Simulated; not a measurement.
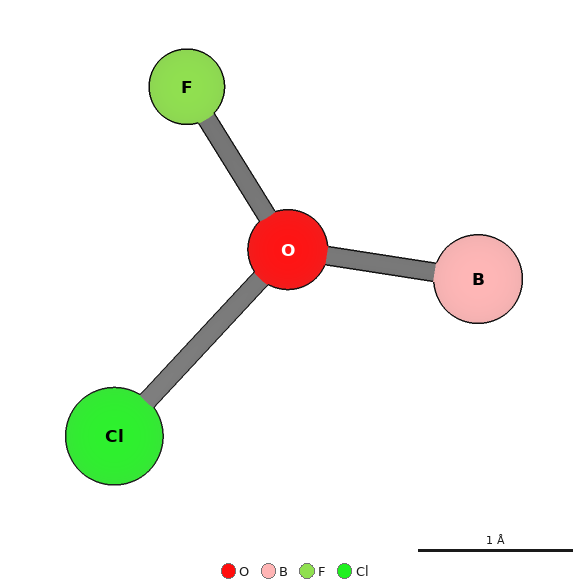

The picture shows the input geometry.

Input:

```yaml
crystal:
  periodic: [false, false, false]
  atoms:
    - {symbol: O, position_ang: [-0.141815, -0.119656, -0.116785]}
    - {symbol: B, position_ang: [-0.328552, -1.274897, -0.575490]}
    - {symbol: F, position_ang: [-0.855209, 0.915267, -0.203986]}
    - {symbol: Cl, position_ang: [1.206927, 0.323448, 0.781521]}
basis:
  gaussian: {orbitals: def2-SVPD}
total_charge: -1
hamiltonian: {xc: pbe, dispersion: d4}
relax: {f_tol: 0.03, max_steps: 250}
```

Command:

```sh
dft run in.yaml --threads 2 --pin off --events-out ev --progress --plain --max-ram 4352MiB
```

What the program printed (its end):

```
mean field -17950.38175881 eV, -659.6643624306 hartree, gradient 7.4e-6 eV, S^2 0.000000; 1 other end points of the search recorded, 0 dependent functions left out
the calculation of the forces begins
reference -17950.38179549 eV, -659.6643637785 hartree; 20, 20 occupied and 73, 73 virtual orbitals, 805 factors
Total energy: -17950.46375017 eV, -659.6673755575 hartree
Atom 0 at    -0.264268    -1.370395    -0.566184 Å, force    -0.003266     0.007593     0.000684 eV/Å
Atom 1 at    -0.163720    -0.178115    -0.146566 Å, force     0.013778    -0.016303     0.002312 eV/Å
Atom 2 at    -1.022506     0.914992    -0.297945 Å, force    -0.005073     0.007425    -0.000432 eV/Å
Atom 3 at     1.331846     0.477680     0.895955 Å, force    -0.005439     0.001285    -0.002564 eV/Å
Dipole moment:     0.103165     0.489587     0.207184 e Å
```

Timing: the run behind this (4 atoms in its input) needed 12 s of wall time on 2 threads of AMD EPYC 9R45. The host was shared, so the time is rough. The program was a development build.
